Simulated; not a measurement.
# Stack of 2H-ZrCl2 under alpha-Al2S3 ferroelectric layer, unshifted in a perpendicular field, part 3 of 4

Aim: how the stack of 2H-ZrCl2 under alpha-Al2S3 ferroelectric layer, unshifted screens a field along its normal, and what the field does to its bands. A positive field points along +c.

Plane-wave DFT, PBE-D3(BJ), built-in PAW (the session's first sound run).

So far, gap along the path (eV): step 3 (atoms held, field 0, start network) 1.15; step 4 (field 0.1 V/Å) 1.19; step 5 (field -0.1 V/Å) 0.997; step 6 (field 0.5 V/Å) 0.846; step 7 (field -0.3 V/Å) 0.689.

### Step 8. Response, atoms held

This step: plane-wave DFT, PBE-D3(BJ), built-in PAW; response to a field along the normal, atoms held.

The dipoles give the slope, and the difference of two potentials shows where the field is screened.

Numbers from this step:

```
equivalent conductor thickness p/(ε₀AE) : 11.99 Å
distance between the outer atoms        : 12.34 Å
```

Table of dipole of the cell by applied field:

| applied field (V/Å) | dipole of the cell (e·Å) |
| --- | --- |
| -0.300 | -0.344 |
| -0.100 | -0.204 |
| 0.000 | -0.134 |
| 0.100 | -0.0647 |
| 0.500 | 0.216 |

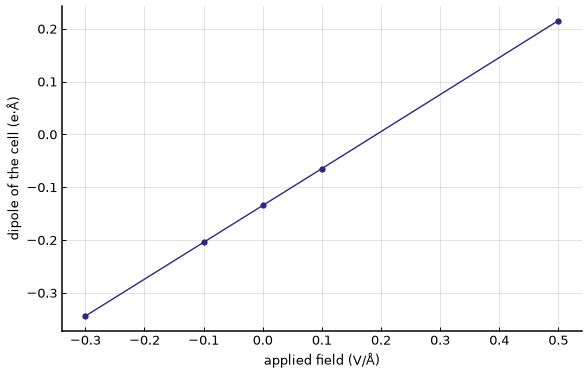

Dipole of the cell against applied field.

Local field over the applied field, running mean. From the potentials at -0.1 and 0.1 V/Å; running mean over 2.5 Å. The local field over applied field by z:

```csv
z (Å),local field over applied field
6,0.982
8,0.569
10,0.134
12,0.184
14,0.446
16,0.156
18,0.104
20,0.0928
22,0.378
24,0.950
26,1.000
```

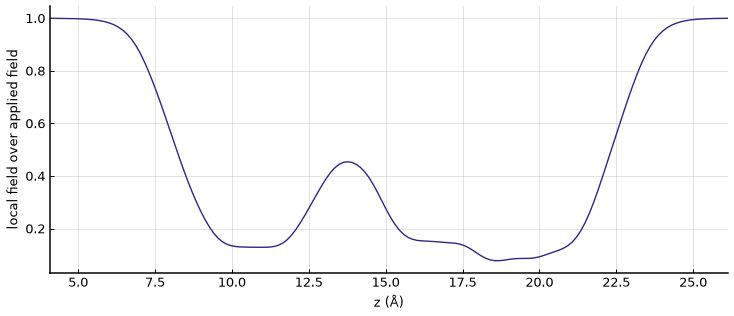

Local field over applied field, plotted against z.

The induced electron density oscillates, so the rows of the table below give means over windows of 1 Å about each position, cut where the curve ends. Its maxima inside the range that stand out by 2 % of the span (Å: e/Å³ per V/Å): 8.1: 0.00361, 10.4: 4.5e-4, 11.5: 6.8e-4, 14.6: 0.00324, 17.4: 0.00186, 18.5: 4.9e-4, 20.4: 0.00170. Its minima: 9.8: -7.6e-4, 11.0: -3.4e-4, 13.1: -0.00303, 16.4: -0.00216, 18.3: 3.1e-4, 19.4: -0.00190, 22.2: -0.00373.

Electrons, planar mean, per unit field. Table of induced electron density by z; means over each step:

| z (Å) | induced electron density (e/Å³ per V/Å) |
| --- | --- |
| 5 | 1.0e-5 |
| 6 | 9.2e-5 |
| 7 | 7.7e-4 |
| 8 | 0.00294 |
| 9 | 0.00116 |
| 10 | -2.1e-4 |
| 11 | 6.7e-5 |
| 12 | -2.8e-4 |
| 13 | -0.00241 |
| 14 | 9.5e-4 |
| 15 | 0.00202 |
| 16 | -6.2e-4 |
| 17 | 1.0e-4 |
| 18 | 8.7e-4 |
| 19 | -7.9e-4 |
| 20 | 4.9e-4 |
| 21 | -2.5e-4 |
| 22 | -0.00276 |
| 23 | -0.00185 |
| 24 | -2.8e-4 |
| 25 | -2.7e-5 |
| 26 | -3.0e-6 |

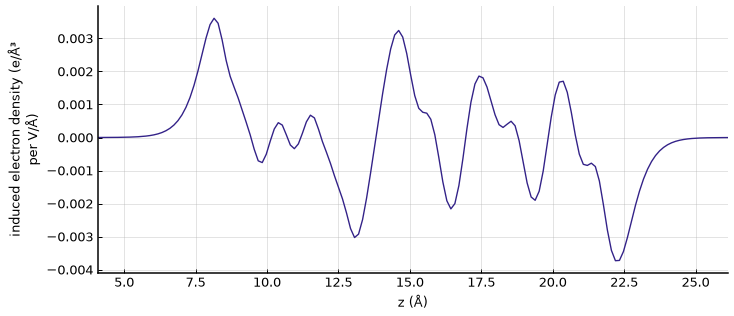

Induced electron density, plotted against z.

The smaller of the gaps on the path and on the k-mesh, counted as 0 under 0.03 eV. Table of gap by applied field:

```csv
applied field (V/Å),gap (eV)
-0.300,0.689
-0.100,0.997
0.000,1.15
0.100,1.19
0.500,0.846
```

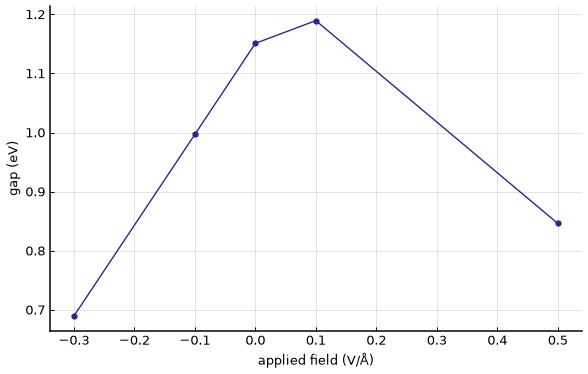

Gap, plotted against applied field.

By hand: between -0.1 and 0.1 V/Å the dipole changes by 0.1396 e·Å, a slope of 0.6978 e·Å²/V. A perfect conductor of thickness t has p = ε₀AEt, so t = 180.95 × 0.6978 / 10.531 = 11.99 Å (e/ε₀ = 180.95 V·Å, A in Å²).

The induced dipole is that of a conductor 11.99 Å thick.

### Step 9. With spin-orbit coupling, k-mesh 12×12×1

This step: plane-wave DFT, PBE, fully relativistic PAW with spin-orbit coupling.

Heavy atoms split their bands by spin-orbit coupling, so this run uses fully relativistic files and two-component states.

input.yaml reads:

```yaml
crystal:
  lattice:
    - [3.487081727, 0.0, 0.0]
    - [-1.7435408635, 3.0199013607, 0.0]
    - [0.0, 0.0, 30.342431388]
  atoms:
    - { symbol: Cl, position: [0.3333333333, 0.6666666667, 0.2966143314] }
    - { symbol: Zr, position: [0.0, 0.0, 0.3517689268] }
    - { symbol: Cl, position: [0.3333333333, 0.6666666667, 0.4066971742] }
    - { symbol: S, position: [0.0, 0.0, 0.5089759965] }
    - { symbol: Al, position: [0.3333333333, 0.6666666667, 0.5442528781] }
    - { symbol: S, position: [0.3333333333, 0.6666666667, 0.615692839] }
    - { symbol: Al, position: [0.6666666667, 0.3333333333, 0.6657162577] }
    - { symbol: S, position: [0.0, 0.0, 0.7033856686] }
kpoints:
  mp_grid: { grid: [12, 12, 1] }
  band_path:
    path: [[0, 0, 0], [0.5, 0, 0], [0.33333333, 0.33333333, 0], [0, 0, 0]]
    npoints: 16
hamiltonian:
  xc: pbe
  pseudopotentials: { kind: paw_fr }
magnetization:
  noncollinear: true
  spin_orbit: true
scf:
  occupations: { method: fermi_dirac, width: 0.05 }
  convergence: { dr2_threshold: 1.0e-09 }
efield:
  axis: 3
  dipole_correction: true
  ramp_position: 0.97
  ramp_width: 0.06
  amplitude: 0
output:
  write_potential: true
  write_density: true
  volumetric_format: npy
```

Started as:

```sh
> dft run input.yaml --threads 4 --pin off --max-ram 6144MiB --backend cpu --events-out ev --progress --plain --runs-dir out
```

Numbers of over 12 decimals in the logs are rounded to 6 here.

Log:

```text
[...]
non-collinear run that drives no moment, with spin-orbit: no starting moment large enough to seed its density (crystal.atoms[].spin), no starting occupations that ask for one, no magnetisation constraint and no magnetic field, so the semilocal B_xc is pinned to zero
Crystal: 8 atoms, lattice volume = 319.525 Å³
Basis set: ecut = 420 eV, 6215 PW (Γ)
Bands: 66, of which v1, the nominal top of the filled ones, is band 50 counted from 1 (49 counted from 0)
Symmetry: 6 space group operations + 6 with time reversal
[...]
k-points: 19 of 144 (time reversal used)
Projection manifold: j_resolved (fully-relativistic pseudo-atomic orbitals)
[...]
SCF iter   1: F=—  HF=-10136.292083 eV  |F-HF|=—  |Δ(HF+E_count)|=         —  Δρ=2.88e-2  dr2=4.81e0  dr2_m=0.00e0 (ungated)  ethr=3.10e-3  |M|=0.00e0 ∫|m|=0.00e0 μB  |m|>n=0.0e0 m-floor=0.0e0 τ_xc=0.0e0  β_m=0.30  p=0.000 e·Å  D=1.58e-9 V/Å  ΔV_dip=-0.00 eV  dr2_dipole=2.30e-1  V_vac-E_F(+/−)=5.30/5.30 eV  ⟨swp⟩=10.4  Hψ=7655  notcnv=0  defer=6
[...]
spin=Noncollinear: Resta preconditioning applied to the charge; magnetization (m_x, m_y, m_z) channels mix plain (no charge-response kernel on spin).
SCF iter   2: F=—  HF=-10135.393189 eV  |F-HF|=—  |Δ(HF+E_count)|=   8.99e-1  Δρ=1.90e-2  dr2=1.58e0  dr2_m=0.00e0 (ungated)  ethr=3.10e-3  |M|=0.00e0 ∫|m|=0.00e0 μB  |m|>n=0.0e0 m-floor=0.0e0 τ_xc=0.0e0  β_m=0.49  p=-0.099 e·Å  D=-5.59e-2 V/Å  ΔV_dip=1.70 eV  dr2_dipole=1.28e-2  V_vac-E_F(+/−)=6.29/4.60 eV  ⟨swp⟩=3.3  Hψ=2231  notcnv=0  defer=110
[...]
SCF iter  12: F=-10134.995003 eV  HF=-10134.995003 eV  |F-HF|=1.93e-10  |Δ(HF+E_count)|=  8.46e-10  Δρ=1.95e-7  dr2=4.24e-10  dr2_m=0.00e0 (ungated)  ethr=2.00e-12  |M|=0.00e0 ∫|m|=0.00e0 μB  |m|>n=0.0e0 m-floor=0.0e0 τ_xc=0.0e0  p=-0.134 e·Å  D=-7.61e-2 V/Å  ΔV_dip=2.31 eV  dr2_dipole=2.96e-12  V_vac-E_F(+/−)=5.86/3.55 eV  ⟨swp⟩=3.0  Hψ=2576  notcnv=0
SCF 1 converged in 12 iterations: F = -10134.995003 eV  dr2 = 4.24e-10
[...]
SCF converged after 12 iterations
Magnetization: |M| = 0.0000 μB,  M = (+0.0000, +0.0000, +0.0000) μB
Absolute magnetization: 0.0000 μB (∫|m|)
  site 0: m = (+0.0000, +0.0000, +0.0000) μB, |m| = 0.0000 μB  (R = 1.08 Å)
  site 1: m = (+0.0000, +0.0000, +0.0000) μB, |m| = 0.0000 μB  (R = 1.08 Å)
  site 2: m = (+0.0000, +0.0000, +0.0000) μB, |m| = 0.0000 μB  (R = 1.08 Å)
  site 3: m = (+0.0000, +0.0000, +0.0000) μB, |m| = 0.0000 μB  (R = 0.94 Å)
  site 4: m = (+0.0000, +0.0000, +0.0000) μB, |m| = 0.0000 μB  (R = 0.89 Å)
  site 5: m = (+0.0000, +0.0000, +0.0000) μB, |m| = 0.0000 μB  (R = 0.89 Å)
  site 6: m = (+0.0000, +0.0000, +0.0000) μB, |m| = 0.0000 μB  (R = 0.95 Å)
  site 7: m = (+0.0000, +0.0000, +0.0000) μB, |m| = 0.0000 μB  (R = 0.95 Å)
Free energy (F): -10134.995003 eV
[...]
Internal energy: -10134.995002 eV  (E = F + TS)
E sigma→0 (E₀):  -10134.995003 eV
Entropy (-TS):   -0.000001 eV (-0.000 meV/atom)
Fermi energy:    1.750710 eV
Dipole field:    D = -0.076136 V/Å  (p = -0.134442 e·Å, saw-weighted, corrected)
Work function:   Φ+ = 5.8601 eV   Φ− = 3.5500 eV
[...]
--- Band table (eV; the first three rows and the last of 19) ---
  k-point 0: bands = [... 46 lower, 0.5794, 0.5794, 1.0339, 1.0339, 2.4207, 2.4207, 2.4905, 2.4905, ... 12 higher]
  k-point 1: bands = [... 46 lower, 0.5474, 0.5479, 0.9821, 0.9822, 2.4111, 2.4128, 2.5312, 2.5312, ... 12 higher]
  k-point 2: bands = [... 46 lower, 0.4684, 0.4687, 0.7967, 0.7969, 2.4695, 2.4750, 2.7354, 2.7361, ... 12 higher]
  k-point 18: bands = [... 46 lower, 0.0335, 0.0434, 1.1875, 1.2367, 2.7706, 2.7786, 3.0447, 3.0487, ... 12 higher]
```

Wall time 1.9 min (4 threads of Arm Neoverse V1, shared host); peak memory 2.3 GiB.

This step gave:

| Item | Value |
| --- | --- |
| dipole along the normal | -0.1344 e·Å |
| gap along the path | 1.125 eV |
| smallest direct gap along the path | 1.387 eV |
| ionisation energy, upper face | 6.374 eV |
| ionisation energy, lower face | 4.064 eV |
| gap, the smaller of path and mesh | 1.125 eV |

Electronic bands along the path, in eV, zero at the Fermi level of the run, which the smearing sets inside the gap:

```csv
point,band 47,band 48,band 49,band 50,band 51,band 52,band 53,band 54
Γ,-1.17,-1.17,-0.72,-0.72,0.67,0.67,0.74,0.74
M,-1.79,-1.79,-1.44,-1.44,0.61,0.61,1.49,1.49
K,-1.72,-1.71,-0.56,-0.51,1.02,1.03,1.29,1.30
Γ,-1.17,-1.17,-0.72,-0.72,0.67,0.67,0.74,0.74
```

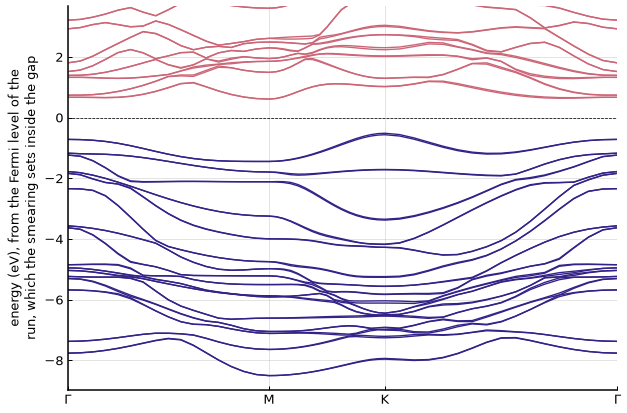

Electronic bands along the path; lines of filled and empty bands in two colours.

The gap is 1.13 eV, with the valence edge 6.37 eV and the conduction edge 5.25 eV under the upper vacuum level.

### Step 10. With spin-orbit coupling, k-mesh 12×12×1, field 0.1 V/Å

The same in a field along the normal.

Edit input.yaml of step 9 so:

```diff
@@ -16,5 +16,3 @@
   mp_grid: { grid: [12, 12, 1] }
-  band_path:
-    path: [[0, 0, 0], [0.5, 0, 0], [0.33333333, 0.33333333, 0], [0, 0, 0]]
-    npoints: 16
+  band_path: { path: [[0, 0, 0], [0.12, 0, 0]], npoints: 24 }
 hamiltonian:
@@ -31,5 +29,5 @@
   dipole_correction: true
-  ramp_position: 0.97
-  ramp_width: 0.06
-  amplitude: 0
+  ramp_position: 0.9588
+  ramp_width: 0.0834
+  amplitude: 0.1
 output:
```

Log:

```text
[...]
Crystal: 8 atoms, lattice volume = 319.525 Å³
Basis set: ecut = 420 eV, 6215 PW (Γ)
Bands: 66, of which v1, the nominal top of the filled ones, is band 50 counted from 1 (49 counted from 0)
Symmetry: 6 space group operations + 6 with time reversal
[...]
k-points: 19 of 144 (time reversal used)
[...]
k-point 0: bands = [... 46 lower, 0.6847, 0.6847, 0.9391, 0.9391, 2.3252, 2.3252, 2.3951, 2.3951, ... 12 higher]
  k-point 1: bands = [... 46 lower, 0.6507, 0.6512, 0.8870, 0.8873, 2.3152, 2.3174, 2.4358, 2.4358, ... 12 higher]
  k-point 2: bands = [... 46 lower, 0.5694, 0.5697, 0.7014, 0.7017, 2.3720, 2.3791, 2.6398, 2.6408, ... 12 higher]
  k-point 18: bands = [... 46 lower, 0.1397, 0.1494, 1.0923, 1.1415, 2.8323, 2.8412, 2.9494, 2.9543, ... 12 higher]
[key lines of the parts left out:]
SCF converged after 12 iterations
Magnetization: |M| = 0.0000 μB,  M = (+0.0000, +0.0000, +0.0000) μB
Free energy (F): -10134.985048 eV
Fermi energy:    1.664389 eV
Dipole field:    D = -0.036620 V/Å  (p = -0.064664 e·Å, saw-weighted, corrected)
```

It took 90 s on 4 threads; peak memory 2.3 GiB.

Numbers from this step:

```
dipole along the normal            : -0.06466 e·Å
gap along the path                 : 1.375 eV
smallest direct gap along the path : 1.386 eV
gap, the smaller of path and mesh  : 1.150 eV
```

The dipole is -0.0647 e·Å, and the gap 1.150 eV.

### Step 11. Spin splitting near the zone centre

This step: plane-wave DFT, PBE, fully relativistic PAW with spin-orbit coupling; spin splitting near the zone centre.

Levels that meet at the zone centre are followed outwards; a split that grows in proportion to k gives the Rashba parameter as ΔE/2k.

Numbers from this step:

```yaml
largest_split_over_2k_that_stays_linear_in_k: 0.02724 eV Å
```

Groups of levels that meet at the zone centre and whose split, tested at two k, grows in proportion to k or stays under 1 meV; groups that fail this test are left out. Spin splitting, by row:

```csv
level at the first point (eV from the Fermi level),states,split at k = 0.031 1/A (eV),split over 2k (eV Å)
-1.6,2,0,0
-1.041,2,0.0017,0.02724
-0.9797,2,2.00e-4,0
-0.7253,2,2.00e-4,0
0.6608,2,0,0
0.7307,2,2.00e-4,0
1.384,2,1.00e-4,0
1.534,2,1.00e-4,0
1.907,2,0.0017,0.02724
```

### Step 12. The same run with other settings

This step: plane-wave DFT, PBE-D3(BJ), built-in PAW.

A run with a changed input: it repeats the earlier run at 0.1 V/Å with kpoints.mp_grid.shift to [0.5, 0.5, 0.0] and scf.lower_state_search to light.

input.yaml, the sections that differ from step 10:

```yaml
kpoints:
  mp_grid: { grid: [18, 18, 1], shift: [0.5, 0.5, 0.0] }
  band_path:
    path: [[0, 0, 0], [0.5, 0, 0], [0.33333333, 0.33333333, 0], [0, 0, 0]]
    npoints: 16
hamiltonian:
  xc: pbe
  dispersion: d3bj
scf:
  occupations: { method: fermi_dirac, width: 0.05 }
  convergence: { dr2_threshold: 1.0e-10 }
  lower_state_search: light
# crystal, efield, output: as in step 10
# magnetization: removed
```

Log:

```text
Warning: crystal.symmetry: narrowed to the stabiliser of the k-point mesh — unitary ops 6 → 2; excluded 4 operations that carry a point of the 18×18×1 mesh (shift [0.5, 0.5, 0]) off the mesh (the run samples exactly the mesh kpoints.mp_grid names, as under crystal.symmetry.detect: false, and its converged state has the mesh's symmetry, not the crystal's; ε∞, the Born charges and the force constants of a linear response (`dielectric:` by the response, `phonons.method: dfpt`) are averaged over those of the crystal's operations that the state keeps within a tolerance, where `mesh_tensors`, `unaveraged_element` or `gamma_mean_max_change_ev_ang2` stands beside them; [rest of the remark cut]
[...]
Crystal: 8 atoms, lattice volume = 319.525 Å³
Basis set: ecut = 420 eV, 6215 PW (Γ)
Bands: 33, of which v1, the nominal top of the filled ones, is band 25 counted from 1 (24 counted from 0)
Symmetry: 2 space group operations
k-points: 90 of 324 (time reversal used)
[...]
SCF iter   1: F=—  HF=-10137.585043 eV  |F-HF|=—  |Δ(HF+E_count)|=         —  Δρ=2.88e-2  dr2=4.85e0  ethr=3.10e-3  p=0.084 e·Å  D=4.74e-2 V/Å  ΔV_dip=-1.44 eV  dr2_dipole=2.65e-1  V_vac-E_F(+/−)=5.89/4.61 eV  ⟨swp⟩=11.6  Hψ=19293  notcnv=0
[...]
SCF iter  13: F=-10136.277617 eV  HF=-10136.277617 eV  |F-HF|=3.64e-11  |Δ(HF+E_count)|=  6.00e-11  Δρ=4.34e-8  dr2=1.67e-11  ethr=1.00e-12  p=-0.065 e·Å  D=-3.66e-2 V/Å  ΔV_dip=1.11 eV  dr2_dipole=2.68e-13  V_vac-E_F(+/−)=6.67/2.84 eV  ⟨swp⟩=2.3  Hψ=5553  notcnv=0
SCF 1 converged in 13 iterations: F = -10136.277617 eV  dr2 = 1.67e-11
[...]
SCF converged after 13 iterations
Free energy (F): -10136.277617 eV
[...]
Internal energy: -10136.277616 eV  (E = F + TS)
E sigma→0 (E₀):  -10136.277616 eV
Entropy (-TS):   -0.000001 eV (-0.000 meV/atom)
Fermi energy:    1.656086 eV
Dipole field:    D = -0.036617 V/Å  (p = -0.064659 e·Å, saw-weighted, corrected)
Work function:   not extracted (applied field tilts the vacuum); planar V_es + V_field profile in the machine report
[...]
--- Band table (eV; the first three rows and the last of 90) ---
  k-point 0: bands = [... 21 lower, -0.0305, 0.5289, 0.6496, 0.9222, 2.3428, 2.3814, 2.9902, 3.0468, ... 4 higher]
  k-point 1: bands = [... 21 lower, -0.2278, 0.2007, 0.6203, 0.8602, 2.3176, 2.4592, 2.9540, 3.1572, ... 4 higher]
  k-point 2: bands = [... 21 lower, -0.3180, -0.1909, 0.5613, 0.7366, 2.3466, 2.6065, 2.9567, 3.3310, ... 4 higher]
  k-point 89: bands = [... 21 lower, -1.3915, -0.2534, 0.0630, 0.2114, 2.4336, 3.3132, 3.5181, 3.7541, ... 4 higher]
```

It took 51 s on 4 threads; peak memory 1.3 GiB; 3.4 min of CPU time.

Numbers from this step:

| Item | Value |
| --- | --- |
| gap along the path | 1.189 eV |
| smallest direct gap along the path | 1.420 eV |
| gap, the smaller of path and mesh | 1.189 eV |

(Part 3 of 4 ends here.)

[Logs are printed without paths, hosts, clocks, repeated set-up lines and the standing remarks that a program may print on its own settings, such as how far it seeks lower states.]

[Hosts, paths, dates, database ids (printed as entryN), source tags and the programs' standing remarks are cut or masked in the printed files.]

[Maps of the electrostatic potential energy from the program leave out the sawtooth potential of an applied field or a dipole correction, so their vacuum need not be flat; planar profiles and work functions include it.]
